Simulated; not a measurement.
# Stretching a chain: linear Rh chain

Runs of a linear Rh chain, by PBEsol; each point is a run of its own.

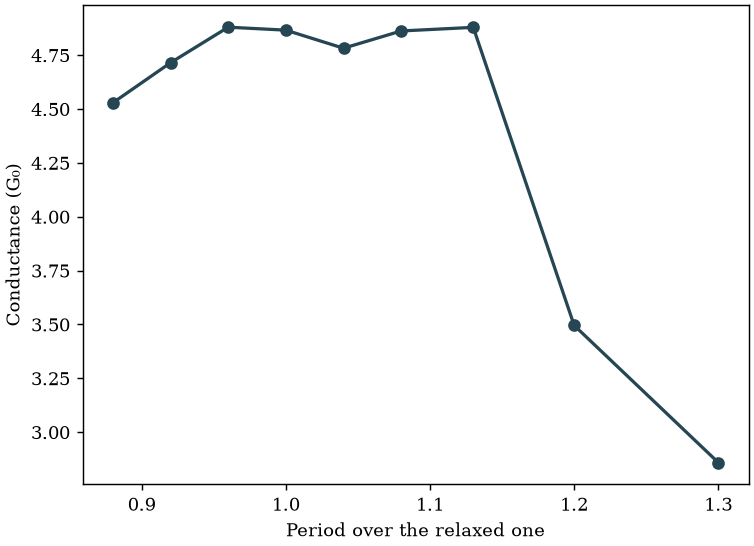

At the relaxed period the conductance is 4.87 G₀; squeezed to 0.88 of it the chain has 4.53 and drawn out to 1.30 it has 2.86. Single conductances are uncertain: the largest of the program's own error estimates, for resonances and band edges, reaches 8 %, and others add to it. The sizes of the chain's magnetic moments add up to 0.0 μB a cell at 0.88 and 2.1 at 1.3. They change most between 1.13 and 1.2, from 0.6 to 2.0 μB, where the conductance goes from 4.88 to 3.50 G₀; runs started from other moments may change elsewhere. The atoms stay evenly spaced along the axis here, where a real chain might bend, pair up or break. The values count the open channels of a perfect chain, without contacts. Thermal smearing or an odd number of channels over both spins keeps some of them from being whole numbers.

| Period over the relaxed one | Conductance (G₀) |
| --- | --- |
| 0.88 | 4.5 |
| 0.92 | 4.7 |
| 0.96 | 4.9 |
| 1 | 4.9 |
| 1.04 | 4.8 |
| 1.08 | 4.9 |
| 1.13 | 4.9 |
| 1.2 | 3.5 |
| 1.3 | 2.9 |

Unless a measurement is named, the values are calculated.

Measured cost of this study's runs, whether or not they are used above (SCF and transmission, PBEsol, spin-polarised, Rh, 1 atom, cutoff 420 eV), all on 4 threads of Intel Xeon Platinum 8375C at 2.90GHz (Ice Lake), shared host:

| k-mesh | wall time |
| --- | --- |
| 1×1×42 | 64 s |
| 1×1×40 | 50 s |
| 1×1×38 | 45 s |
| 1×1×37 | 43 s |
| 1×1×35 | 39 s |
| 1×1×34 | 33 s |
| 1×1×33 | 47 s |
| 1×1×31 | 45 s |
| 1×1×28 | 36 s |
